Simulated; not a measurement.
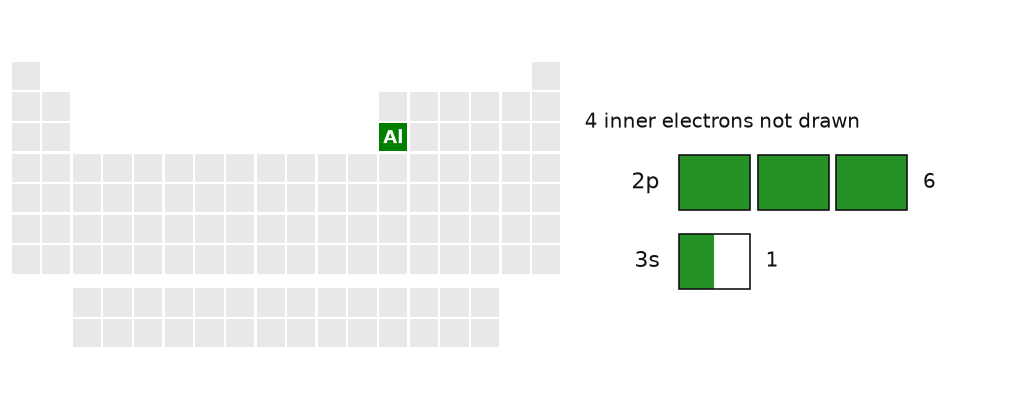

Fig. 1: Left, the place of aluminium in the periodic table; right, the outer shells as the input fills them: a box for each of the 2l + 1 orbitals, shaded by the share of the shell that is filled, with the electron count at the right.

## Al²⁺: atomic calculation

- system: the aluminium ion Al²⁺ in the configuration [Ne] 3s1 (high spin).
- method: non-relativistic Kohn-Sham, r2SCAN, spin-polarised, spherical densities, point nucleus (the in-house radial solver)

### The input
```
Z 13
configuration [Ne] 3s1
relativity non-relativistic
functional r2scan,r2scan
spin polarised
nucleus point
```

Energies in input and log are in hartree, lengths in bohr.

### The program's output
```
1s      1   1.0000         -56.55450535
2s      1   1.0000          -4.84325035
2p      1   3.0000          -3.38132081
3s      1   1.0000          -0.90591792
1s      2   1.0000         -56.54940128
2s      2   1.0000          -4.83814858
2p      2   3.0000          -3.37371719
3s      2   0.0000          -0.76172922
Etot -241.43678198531632
Ekin 241.0907410037705
Encl -568.4919814771877
Eh 104.04934671201904
Exc -18.084888223918206
err 6.104462326839985e-07
it 12
```

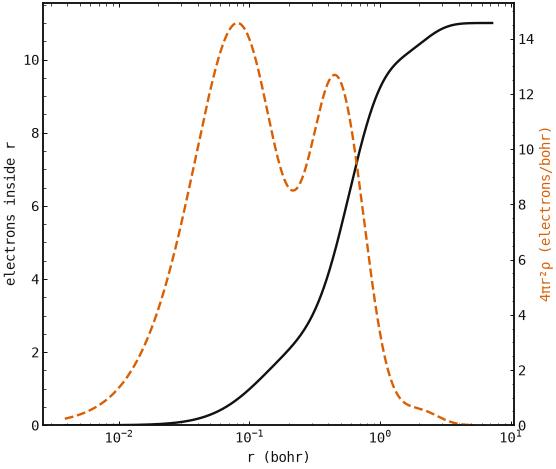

Fig. 2: The number of electrons inside radius r (solid) and the radial density 4πr²ρ (dashed). The count levels off at 11 electrons. Half of them lie within 0.510 bohr, 90 % within 1.33 bohr and 99 % within 3.21 bohr. The radial density has a minimum at 0.215 bohr, where the count stands at 2.2; this parts the shells that the density resolves.

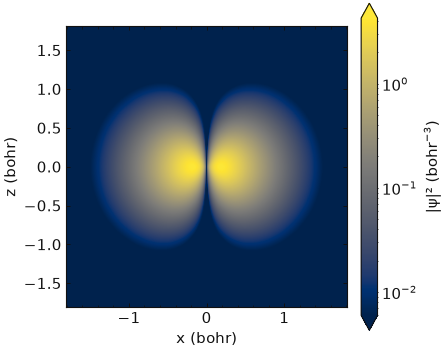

Fig. 3: One occupied orbital of down spin is shown. In the xz plane through the nucleus, the colour gives |ψ|² on a logarithmic scale. The radial function comes from the spherical calculation and is multiplied by a real spherical harmonic; the overall sign is chosen so that the largest lobe of P(r) is positive. It is 2p(x) of down spin. It has the nodal plane yz and no radial node. The maximum of P² lies at 0.430 bohr, ⟨r⟩ = 0.599 bohr, 90 % of the charge lies within 1.01 bohr, and the eigenvalue is −91.8 eV, with 3 electrons in the shell for this spin.

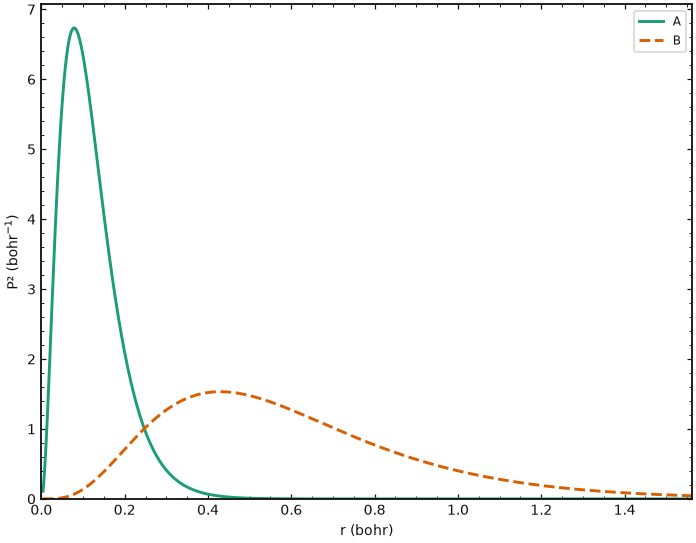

Fig. 4: The radial probability densities P² of 2p up and 1s up. A is 1s up; B is 2p up. 1s up: outer maximum at 0.0787 bohr, ⟨r⟩ = 0.120 bohr, 0 nodes, eigenvalue −1539 eV; 2p up: outer maximum at 0.429 bohr, ⟨r⟩ = 0.600 bohr, 0 nodes, eigenvalue −92.0 eV.

### Summary

```tsv
quantity	value
outcome	converged
total energy	−241.436782 hartree
kinetic energy	241.090741 hartree
electron–nucleus energy	−568.491981 hartree
Hartree energy	104.049347 hartree
exchange–correlation energy	−18.084888 hartree
radius at density 0.001 e/bohr³	3.37 bohr
SCF iterations	12
hardware	1 CPU thread, shared host
```

Run time: the run behind this needed 0.19 s on one thread (processor not recorded).
